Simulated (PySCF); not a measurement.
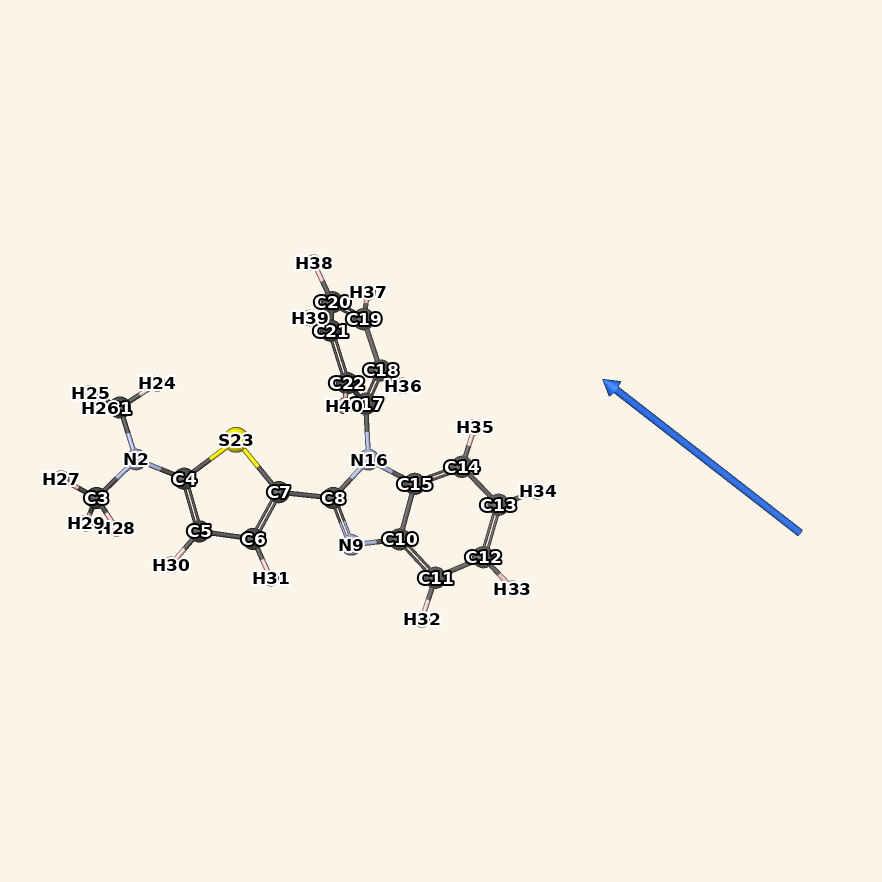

The arrow beside the molecule shows the direction of the dipole moment, from the negative to the positive end (its length means nothing). Geometry: a frame of a GFN2-xTB molecular-dynamics simulation, not a minimum. Properties computed with PBE0/6-31G*, gas phase (PySCF 2.14.0).

Question: How large is the dipole moment?

Answer: 5.57 D; it points from the side of H33 to the side of H25 (the outermost atoms at the two ends).

Cost: the PySCF run behind this (40 atoms in its input) took 41 s of wall time on one thread of AMD EPYC 7R43, with a peak memory of 0.69 GiB. The host was shared, so the time is rough.
